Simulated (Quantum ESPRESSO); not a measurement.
# Band gap under strain: honeycomb PAs monolayer

Runs of a honeycomb PAs monolayer, by LDA in Quantum ESPRESSO; each point is a run of its own.

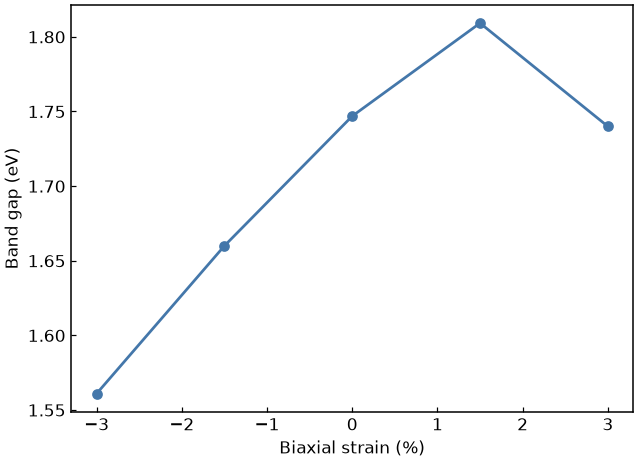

The gap is 1.75 eV in the starting cell, from which the strain counts, 1.56 eV at −3 % and 1.74 eV at +3 %. Among these cells the one at −1.5 % has the lowest energy, so the starting cell isn't quite the equilibrium of this functional. It is widest at 1.5 %. The gaps are taken between the mesh's k-points, so a finer mesh can make them a little smaller.

| Biaxial strain (%) | Band gap (eV) |
| --- | --- |
| −3 | 1.56 |
| −1.5 | 1.66 |
| 0 | 1.75 |
| 1.5 | 1.81 |
| 3 | 1.74 |

Unless a measurement is named, the values are calculated.

Cost of the run (Quantum ESPRESSO, whole script of 5 runs, LDA, AsP, k-mesh 12×12×1, cutoff 40 Ry): 1.7 min of wall time on 2 MPI ranks of Arm Neoverse V2, shared host.

[This study's Quantum ESPRESSO runs used version 7.5.]
